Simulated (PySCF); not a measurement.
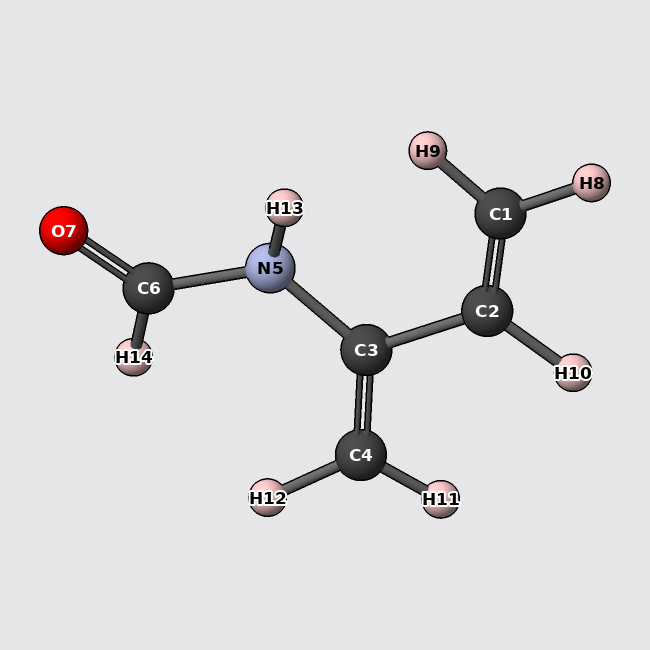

The questions are on isotropic NMR shieldings of the H atoms. Geometry: a distorted geometry made from a computed GFN2-xTB structure, not a minimum. Method: GIAO PBE0/pcSseg-1 NMR shielding, non-relativistic, gas phase (PySCF 2.14.0).

Give the isotropic NMR shieldings of the H atoms atom by atom.

```
atom  σ (ppm)
  H8    25.20
  H9    25.98
 H10    23.90
 H11    27.05
 H12    25.88
 H13    23.96
 H14    22.24
```

Time and hardware: the PBE0/pcSseg-1 NMR shielding run behind this (14 atoms in its input) took 17 s on one thread (processor not recorded).
